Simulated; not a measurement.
# 4 H2O + 1 SH2 in a periodic box: molecular dynamics

Aim: see how the packed molecules move, order and perhaps react. The start is relaxed first. Runs: 300 steps of 0.5 fs under a Langevin thermostat at 1000 K; 400 steps of 0.5 fs at constant energy, with velocities drawn for 1000 K. The molecules were packed at random to 0.979 g/cm³.

All numbers below are computed with an electronic-structure code (DFT PBE, plane waves, PAW, scalar-relativistic, no spin polarisation).

### Step 1. Starting point

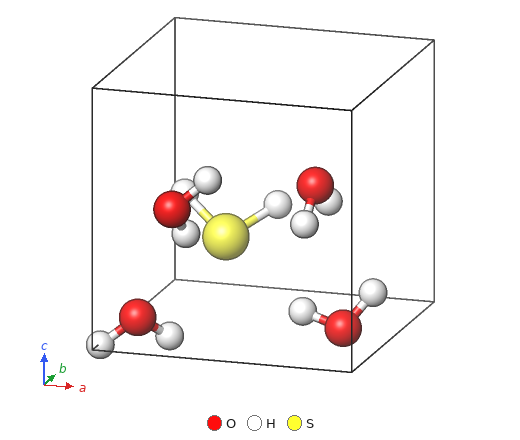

The starting structure, seen slightly off an axis (oxygen red, hydrogen white, sulfur yellow). Each atom of the cell is drawn once.

As a file:

```xyz
15
Lattice="5.6462 0.0000 0.0000 0.0000 5.6462 0.0000 0.0000 0.0000 5.6462" Properties=species:S:1:pos:R:3 pbc="T T T"
O     4.5215    2.4855    0.0538
H     5.0207    2.9588    0.7357
H     3.5956    2.6290    0.2994
O     1.4172    0.5294    2.8763
H     2.1216    0.7497    3.5035
H     1.5065    1.1964    2.1797
O     3.8675    2.6340    3.0339
H     3.8971    3.4296    2.4823
H     3.8630    1.9060    2.3951
O     0.5729    0.8287    0.3945
H     1.0657    1.4721   -0.1359
H    -0.1541    0.5557   -0.1842
S     1.5367    3.8368    1.4070
H     2.3816    4.7338    1.9321
H     0.5047    4.2579    2.1498
```

### Step 2. Relaxing the start

File input.yaml:

```yaml
accuracy: low
crystal:
  lattice:
    - [5.646216, 0.0, 0.0]
    - [0.0, 5.646216, 0.0]
    - [0.0, 0.0, 5.646216]
  atoms:
    - { symbol: O, position: [0.8007954, 0.4402127, 0.0095359] }
    - { symbol: H, position: [0.8892215, 0.5240306, 0.1302925] }
    - { symbol: H, position: [0.6368139, 0.4656292, 0.0530199] }
    - { symbol: O, position: [0.2509926, 0.0937661, 0.5094274] }
    - { symbol: H, position: [0.3757611, 0.1327872, 0.6204993] }
    - { symbol: H, position: [0.2668225, 0.2118959, 0.3860519] }
    - { symbol: O, position: [0.6849756, 0.4665028, 0.537331] }
    - { symbol: H, position: [0.6902178, 0.6074095, 0.4396346] }
    - { symbol: H, position: [0.6841771, 0.3375646, 0.4241892] }
    - { symbol: O, position: [0.101474, 0.1467696, 0.0698743] }
    - { symbol: H, position: [0.1887439, 0.260728, -0.0240631] }
    - { symbol: H, position: [-0.0272979, 0.0984197, -0.0326287] }
    - { symbol: S, position: [0.2721643, 0.6795339, 0.2492018] }
    - { symbol: H, position: [0.4218056, 0.8384048, 0.3421886] }
    - { symbol: H, position: [0.0893797, 0.754123, 0.3807513] }
basis:
  ecutwfc: 420.0
kpoints:
  mp_grid: { grid: [1, 1, 1] }
hamiltonian:
  xc: pbe
scf:
  occupations: { method: fermi_dirac, width: 0.02 }
  lower_state_search: "off"
relax:
  f_tol: 0.3
  max_steps: 15
  adjacent_minimum: "off"
```

Started as:

```
$ dft run input.yaml --threads 1 --pin off --max-ram 3072MiB --backend cpu --events-out ev --progress --plain --runs-dir out
```

The program printed (excerpt; [...] marks lines left out):

```text
Warning: RAYON_NUM_THREADS=1 ignored (pool sized by the plan → 1); use --threads N
[...]
Pseudopotentials: kind: paw
Pseudopotential: O, paw, valence charge 6, recommended cutoff 420 eV (normal), O.paw
Pseudopotential: H, paw, valence charge 1, recommended cutoff 420 eV (normal), H.paw
Pseudopotential: S, paw, valence charge 6, recommended cutoff 420 eV (normal), S.paw
Functional definition: PBE
[...]
Crystal: 15 atoms, lattice volume = 180.000 Å³
Basis set: ecut = 420 eV, 3575 PW (Γ), exchange–correlation on 80×80×80 points (8 copies of the dense FFT grid, shifted against one another)
Bands: 35, of which v1, the nominal top of the filled ones, is band 20 counted from 1 (19 counted from 0)
Symmetry: 1 space group operations
Space group: P1 (ITA 1), of the structure as read, at distance tolerance 5.6e-5 Å
k-points: 1
[...]
SCF iter   1: F=—  HF=-3329.708279 eV  |F-HF|=—  |Δ(HF+E_count)|=         —  Δρ=4.75e-3  dr2=4.59e-2  ethr=1.77e-3  ⟨swp⟩=6.0  Hψ=181  notcnv=0  defer=3
[...]
relax step   1: F+E_penalty+E_count = -3329.69244589 eV  Δ(F+E_penalty+E_count) = +0.000e0 eV  max|allowed force component| = 1.297e0 eV/Å  Δτ_max = 0.0000 Å  (6 SCF iters, dr2 threshold 1.00e-4 eV, accepted)
[...]
relax step   3: F+E_penalty+E_count = -3330.49113771 eV  Δ(F+E_penalty+E_count) = -2.134e-1 eV  max|allowed force component| = 1.615e0 eV/Å  Δτ_max = 0.1935 Å  (8 SCF iters, accepted)
[...]
relax step   4: F+E_penalty+E_count = -3330.70094114 eV  Δ(F+E_penalty+E_count) = -2.098e-1 eV  max|allowed force component| = 1.515e0 eV/Å  Δτ_max = 0.1958 Å  (6 SCF iters, dr2 threshold 1.00e-4 eV, accepted)
[...]
```

### Step 3. The log goes on: start relaxed

Output, continued:

```text
relax step   5: F+E_penalty+E_count = -3330.90159701 eV  Δ(F+E_penalty+E_count) = -2.007e-1 eV  max|allowed force component| = 1.215e0 eV/Å  Δτ_max = 0.2000 Å  (6 SCF iters, dr2 threshold 1.00e-4 eV, accepted)
preconditioner: auto → Resta (q_TF=auto, 2.123 Å⁻¹)  ε∞=2.2  [insulator: Δε(μ)=3.961 eV  Ē_g=15.820 eV  σ=0.020 eV  W_gap=1.00  n_scr=26 (ndim 8)  ℏωp=17.5 eV  f_vac=0.289  D(μ)=0.00/eV (n_scr^D=0)  ε∞_Penn≈2.2]
relax step   6: F+E_penalty+E_count = -3331.08961142 eV  Δ(F+E_penalty+E_count) = -1.880e-1 eV  max|allowed force component| = 6.195e-1 eV/Å  Δτ_max = 0.1946 Å  (6 SCF iters, dr2 threshold 1.00e-4 eV, accepted)
preconditioner: auto → Resta (q_TF=auto, 2.123 Å⁻¹)  ε∞=2.2  [insulator: Δε(μ)=3.963 eV  Ē_g=15.811 eV  σ=0.020 eV  W_gap=1.00  n_scr=26 (ndim 8)  ℏωp=17.5 eV  f_vac=0.288  D(μ)=0.00/eV (n_scr^D=0)  ε∞_Penn≈2.2]
relax step   7: F+E_penalty+E_count = -3331.24758797 eV  Δ(F+E_penalty+E_count) = -1.580e-1 eV  max|allowed force component| = 1.010e0 eV/Å  Δτ_max = 0.1952 Å  (6 SCF iters, dr2 threshold 9.99e-5 eV, accepted)
preconditioner: auto → Resta (q_TF=auto, 2.123 Å⁻¹)  ε∞=2.2  [insulator: Δε(μ)=3.923 eV  Ē_g=15.819 eV  σ=0.020 eV  W_gap=1.00  n_scr=26 (ndim 8)  ℏωp=17.5 eV  f_vac=0.286  D(μ)=0.00/eV (n_scr^D=0)  ε∞_Penn≈2.2]
relax step   8: F+E_penalty+E_count = -3331.41203576 eV  Δ(F+E_penalty+E_count) = -1.644e-1 eV  max|allowed force component| = 1.793e0 eV/Å  Δτ_max = 0.1952 Å  (6 SCF iters, dr2 threshold 1.00e-4 eV, accepted)
preconditioner: auto → Resta (q_TF=auto, 2.123 Å⁻¹)  ε∞=2.2  [insulator: Δε(μ)=3.881 eV  Ē_g=15.880 eV  σ=0.020 eV  W_gap=1.00  n_scr=26 (ndim 8)  ℏωp=17.5 eV  f_vac=0.278  D(μ)=0.00/eV (n_scr^D=0)  ε∞_Penn≈2.2]
relax step   9: F+E_penalty+E_count = -3331.59606519 eV  Δ(F+E_penalty+E_count) = -1.840e-1 eV  max|allowed force component| = 1.302e0 eV/Å  Δτ_max = 0.2000 Å  (6 SCF iters, dr2 threshold 1.00e-4 eV, accepted)
preconditioner: auto → Resta (q_TF=auto, 2.123 Å⁻¹)  ε∞=2.2  [insulator: Δε(μ)=3.822 eV  Ē_g=15.863 eV  σ=0.020 eV  W_gap=1.00  n_scr=26 (ndim 8)  ℏωp=17.5 eV  f_vac=0.275  D(μ)=0.00/eV (n_scr^D=0)  ε∞_Penn≈2.2]
relax step  10: F+E_penalty+E_count = -3331.77052367 eV  Δ(F+E_penalty+E_count) = -1.745e-1 eV  max|allowed force component| = 1.352e0 eV/Å  Δτ_max = 0.1947 Å  (7 SCF iters, dr2 threshold 1.00e-4 eV, accepted)
preconditioner: auto → Resta (q_TF=auto, 2.123 Å⁻¹)  ε∞=2.2  [insulator: Δε(μ)=3.826 eV  Ē_g=15.983 eV  σ=0.020 eV  W_gap=1.00  n_scr=26 (ndim 8)  ℏωp=17.5 eV  f_vac=0.273  D(μ)=0.00/eV (n_scr^D=0)  ε∞_Penn≈2.2]
relax step  11: F+E_penalty+E_count = -3331.92518218 eV  Δ(F+E_penalty+E_count) = -1.547e-1 eV  max|allowed force component| = 9.588e-1 eV/Å  Δτ_max = 0.2000 Å  (6 SCF iters, dr2 threshold 1.00e-4 eV, accepted)
preconditioner: auto → Resta (q_TF=auto, 2.123 Å⁻¹)  ε∞=2.2  [insulator: Δε(μ)=3.885 eV  Ē_g=16.023 eV  σ=0.020 eV  W_gap=1.00  n_scr=26 (ndim 8)  ℏωp=17.5 eV  f_vac=0.270  D(μ)=0.00/eV (n_scr^D=0)  ε∞_Penn≈2.2]
relax step  12: F+E_penalty+E_count = -3332.03524115 eV  Δ(F+E_penalty+E_count) = -1.101e-1 eV  max|allowed force component| = 9.341e-1 eV/Å  Δτ_max = 0.1949 Å  (6 SCF iters, dr2 threshold 1.00e-4 eV, accepted)
preconditioner: auto → Resta (q_TF=auto, 2.123 Å⁻¹)  ε∞=2.2  [insulator: Δε(μ)=3.929 eV  Ē_g=16.081 eV  σ=0.020 eV  W_gap=1.00  n_scr=26 (ndim 8)  ℏωp=17.5 eV  f_vac=0.272  D(μ)=0.00/eV (n_scr^D=0)  ε∞_Penn≈2.2]
relax step  13: F+E_penalty+E_count = -3332.17299436 eV  Δ(F+E_penalty+E_count) = -1.378e-1 eV  max|allowed force component| = 5.371e-1 eV/Å  Δτ_max = 0.2000 Å  (6 SCF iters, dr2 threshold 1.00e-4 eV, accepted)
preconditioner: auto → Resta (q_TF=auto, 2.123 Å⁻¹)  ε∞=2.2  [insulator: Δε(μ)=3.980 eV  Ē_g=16.093 eV  σ=0.020 eV  W_gap=1.00  n_scr=26 (ndim 8)  ℏωp=17.5 eV  f_vac=0.270  D(μ)=0.00/eV (n_scr^D=0)  ε∞_Penn≈2.2]
relax step  14: F+E_penalty+E_count = -3332.25780116 eV  Δ(F+E_penalty+E_count) = -8.481e-2 eV  max|allowed force component| = 3.976e-1 eV/Å  Δτ_max = 0.2000 Å  (6 SCF iters, dr2 threshold 9.54e-5 eV, accepted)
preconditioner: auto → Resta (q_TF=auto, 2.123 Å⁻¹)  ε∞=2.2  [insulator: Δε(μ)=4.030 eV  Ē_g=16.126 eV  σ=0.020 eV  W_gap=1.00  n_scr=26 (ndim 8)  ℏωp=17.5 eV  f_vac=0.269  D(μ)=0.00/eV (n_scr^D=0)  ε∞_Penn≈2.2]
[...]
SCF iter   8: F=-3332.307637 eV  HF=-3332.307637 eV  |F-HF|=1.25e-8  |Δ(HF+E_count)|=   2.15e-7  Δρ=3.96e-6  dr2=2.14e-8  ethr=2.50e-10  ⟨swp⟩=4.0  Hψ=130  notcnv=0
SCF 15 converged in 8 iterations: F = -3332.307637 eV  dr2 = 2.14e-8
relax step  15: F+E_penalty+E_count = -3332.30763697 eV  Δ(F+E_penalty+E_count) = -4.984e-2 eV  max|allowed force component| = 1.373e-1 eV/Å  Δτ_max = 0.2000 Å  (8 SCF iters, accepted)
SCF converged after 8 iterations
Free energy (F): -3332.307637 eV
Harris-Foulkes:  -3332.307637 eV  (|F-HF|=1.25e-8)
Internal energy: -3332.307637 eV  (E = F + TS)
E sigma→0 (E₀):  -3332.307637 eV
Fermi energy:    -0.037984 eV
--- Per-component energies (eV) ---
  E_band       = -364.982902
  E_kinetic    = 942.933397
  E_local      = -2853.471209  (includes V_loc(G=0)·N_el)
  E_nonlocal   = 238.185939
  E_hartree    = 1019.187317
  E_xc         = -477.669063
  E_vxc        = -573.775943  (∫ρ·V_xc dr)
  E_paw        = -1240.370099  (= ΣΔE_a)
  E_vpaw       = -157.224981  (= ΣTr[D̂ρ^β])
  E_aug_tail   = -0.001952  (compensation charges beyond the density's cutoff)
  E_ewald      = -961.101966
  E_smearing   = -0.000000  (= −TS)
  E_closure    = 0.000000  (closes the sum)
  Σ components = -3332.307637   (vs F -3332.307637, Δ=0.00e0)
--- Forces (eV/Å), atoms counted from 1 ---
  atom   1  O      0.08443228     0.10007065     0.01143815
  atom   2  H     -0.13727036    -0.05034792    -0.03604518
  atom   3  H      0.02251658    -0.01020609     0.04517532
  atom   4  O      0.00164642     0.04054012    -0.01091603
  atom   5  H     -0.02024476    -0.01788682     0.01881529
  atom   6  H      0.02042799    -0.01548294     0.00429861
  atom   7  O      0.01651272    -0.02303922     0.00117048
  atom   8  H     -0.01088774     0.00039378    -0.00494365
  atom   9  H      0.00719447    -0.00867363     0.00646604
  atom  10  O     -0.02556719     0.07459789    -0.10148635
  atom  11  H     -0.00823091    -0.02072502     0.00445600
  atom  12  H      0.07211165    -0.05924016     0.07029888
  atom  13  S     -0.04597117    -0.00619566     0.01124526
  atom  14  H     -0.01864259    -0.02096115     0.00643113
  atom  15  H      0.04201889     0.01719649    -0.02642718
  max |Σ_I F_I| component: 4.63e-5 eV/Å
--- Relaxed structure (15 steps of the walk, 15 accepted, 0 SCFs on fresh bases) ---
  F+E_penalty+E_count = -3332.30763697 eV   max|allowed force component| = 1.373e-1 eV/Å
  atoms:
    - { symbol: O, position: [0.7483932139488593, 0.62704773712245, 0.02757434535312955] }
    - { symbol: H, position: [0.8693171352670551, 0.7511160453997104, 0.04037651117531321] }
    - { symbol: H, position: [0.6215868765465832, 0.6991181625001818, -0.06355536071747828] }
    - { symbol: O, position: [0.35762431645403225, 0.09597328191103276, 0.6498681976623292] }
    - { symbol: H, position: [0.5181861475900865, 0.15300011746444167, 0.6068803065451659] }
    - { symbol: H, position: [0.25886689458973206, 0.20889178786140414, 0.5634752308588531] }
    - { symbol: O, position: [0.7621338656784382, 0.31216642464585787, 0.46485964846702377] }
    - { symbol: H, position: [0.6592203025430903, 0.42494809273008793, 0.38169415737738266] }
    - { symbol: H, position: [0.8457582686210736, 0.2323167970219288, 0.3348448155299008] }
    - { symbol: O, position: [-0.003894969915570319, 0.14911516261499408, 0.03930028159375232] }
    - { symbol: H, position: [0.14251793063462126, 0.12684503183357168, -0.051055827910324585] }
    - { symbol: H, position: [-0.08224808293705531, 0.2832082031286005, -0.038565952613466625] }
    - { symbol: S, position: [0.2653817659389473, 0.6173308682200814, 0.2971913531773794] }
    - { symbol: H, position: [0.30846694755029397, 0.8078241781844365, 0.44006423485991397] }
    - { symbol: H, position: [0.05473648748981286, 0.5688757093612204, 0.4023539586411251] }
```

Wall time 8.6 s (1 thread of Intel Xeon 6975P-C (Granite Rapids), shared host); peak memory 0.43 GiB.

Relaxation path:

```csv
step,energy from step 1 (eV/cell),largest force component (eV/Å)
1,0.0000,1.2967
2,-0.5853,1.1647
3,-0.7987,1.6150
4,-1.0085,1.5154
5,-1.2092,1.2145
6,-1.3972,0.6195
7,-1.5551,1.0098
8,-1.7196,1.7925
9,-1.9036,1.3016
10,-2.0781,1.3523
11,-2.2327,0.9588
12,-2.3428,0.9341
13,-2.4805,0.5371
14,-2.5654,0.3976
15,-2.6152,0.1373
```

Step 1 is the start.

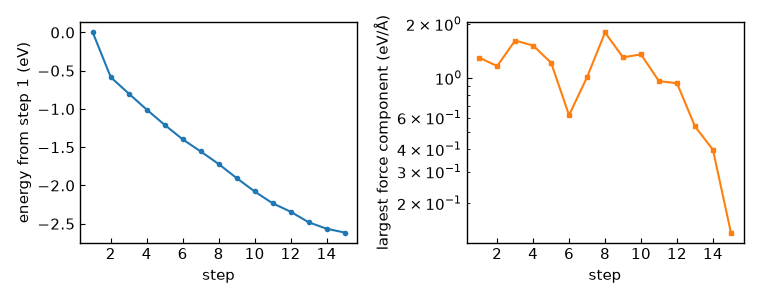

Energy and largest force along the relaxation.

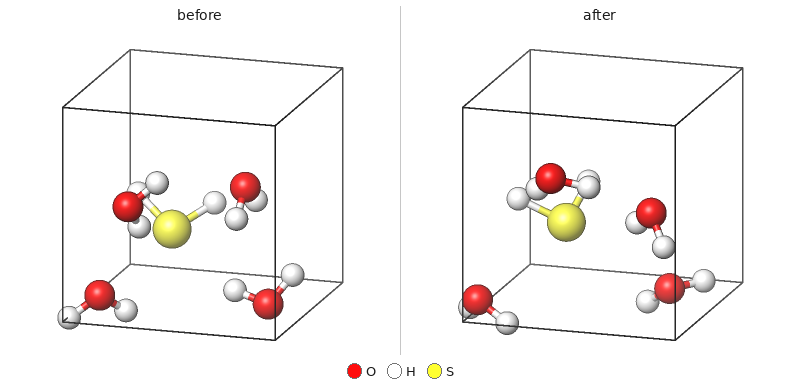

Before and after, at one scale. Each atom of the cell is drawn once.

Largest move: H3, 1.48 Å.

### Step 4. Run 1

300 steps of 0.5 fs under a Langevin thermostat at 1000 K, from the relaxed start.

File input.yaml:

```yaml
accuracy: low
crystal:
  lattice:
    - [5.646216, 0.0, 0.0]
    - [0.0, 5.646216, 0.0]
    - [0.0, 0.0, 5.646216]
  atoms:
    - { symbol: O, position: [0.74839321, 0.62704774, 0.02757435] }
    - { symbol: H, position: [0.86931714, 0.75111605, 0.04037651] }
    - { symbol: H, position: [0.62158688, 0.69911816, -0.06355536] }
    - { symbol: O, position: [0.35762432, 0.09597328, 0.6498682] }
    - { symbol: H, position: [0.51818615, 0.15300012, 0.60688031] }
    - { symbol: H, position: [0.25886689, 0.20889179, 0.56347523] }
    - { symbol: O, position: [0.76213387, 0.31216642, 0.46485965] }
    - { symbol: H, position: [0.6592203, 0.42494809, 0.38169416] }
    - { symbol: H, position: [0.84575827, 0.2323168, 0.33484482] }
    - { symbol: O, position: [-0.00389497, 0.14911516, 0.03930028] }
    - { symbol: H, position: [0.14251793, 0.12684503, -0.05105583] }
    - { symbol: H, position: [-0.08224808, 0.2832082, -0.03856595] }
    - { symbol: S, position: [0.26538177, 0.61733087, 0.29719135] }
    - { symbol: H, position: [0.30846695, 0.80782418, 0.44006423] }
    - { symbol: H, position: [0.05473649, 0.56887571, 0.40235396] }
basis:
  ecutwfc: 420.0
kpoints:
  mp_grid: { grid: [1, 1, 1] }
hamiltonian:
  xc: pbe
scf:
  occupations: { method: fermi_dirac, width: 0.02 }
  lower_state_search: "off"
md:
  timestep: 0.5
  n_steps: 300
  ensemble: nvt_langevin
  temperature: 1000.0
  initial_velocities: maxwell_boltzmann
  seed: 106497
  friction: 0.02
```

Started as:

```
$ dft run input.yaml --threads 1 --pin off --max-ram 3072MiB --backend cpu --events-out ev --progress --plain --runs-dir out
```

The program printed (excerpt; [...] marks lines left out):

```text
Warning: md: disabling space-group detection — thermal motion breaks the input geometry's symmetry, so no spatial operation reduces the k-mesh or symmetrises the density; time reversal is kept, so that k and −k are solved as one point where they differ and the mesh holds both, and exact [...]
Warning: RAYON_NUM_THREADS=1 ignored (pool sized by the plan → 1); use --threads N
[...]
[... 3 set-up lines as earlier in the session ...]
[...]
md step     2: t =     1.00 fs  T =   927.7 K  F+E_penalty+E_count = -3332.19219854 eV  E_kin = 1.798638 eV  (8 SCF iters)
[...]
md step     4: t =     2.00 fs  T =   824.9 K  F+E_penalty+E_count = -3331.97541708 eV  E_kin = 1.599416 eV  (8 SCF iters)
[...]
md step     6: t =     3.00 fs  T =   675.7 K  F+E_penalty+E_count = -3331.83989251 eV  E_kin = 1.310108 eV  (6 SCF iters)
[...]
md step     8: t =     4.00 fs  T =   667.4 K  F+E_penalty+E_count = -3331.88647756 eV  E_kin = 1.293965 eV  (6 SCF iters)
md step     9: t =     4.50 fs  T =   750.3 K  F+E_penalty+E_count = -3331.92660374 eV  E_kin = 1.454755 eV  (6 SCF iters)
md step    10: t =     5.00 fs  T =   760.8 K  F+E_penalty+E_count = -3331.94322853 eV  E_kin = 1.475110 eV  (7 SCF iters)
```

### Step 5. The output, continued: dynamics from the start

The log, continued (excerpt; [...] marks lines left out):

```text
md step    11: t =     5.50 fs  T =   719.6 K  F+E_penalty+E_count = -3331.93754942 eV  E_kin = 1.395300 eV  (6 SCF iters)
[...]
md step    27: t =    13.50 fs  T =   779.3 K  F+E_penalty+E_count = -3331.63961465 eV  E_kin = 1.511039 eV  (6 SCF iters)
[...]
md step    43: t =    21.50 fs  T =   647.0 K  F+E_penalty+E_count = -3330.96370158 eV  E_kin = 1.254508 eV  (7 SCF iters)
[...]
  atom   3  H     -0.92723857     0.04516450     1.04669131
  atom   4  O      0.98328912    -2.05160441     0.54283759
  atom   5  H     -0.28966901     1.06738842    -1.25730307
  atom   6  H     -0.50568615     0.86348451     0.29842921
  atom   7  O     -0.86820577    -0.08606249     0.39786297
  atom   8  H      0.49818950     0.60620791    -0.21502196
[...]
--- MD trajectory: 300 steps, t = 0.0 → 150.0 fs ---
  final state: T = 927.6 K   F+E_penalty+E_count = -3330.46159626 eV   E_kin = 1.798535 eV
```

Run time: 2.4 min. Hardware: 1 thread of Intel Xeon 6975P-C (Granite Rapids), shared host; peak memory 0.45 GiB.

(Part 1 of 3 ends here.)
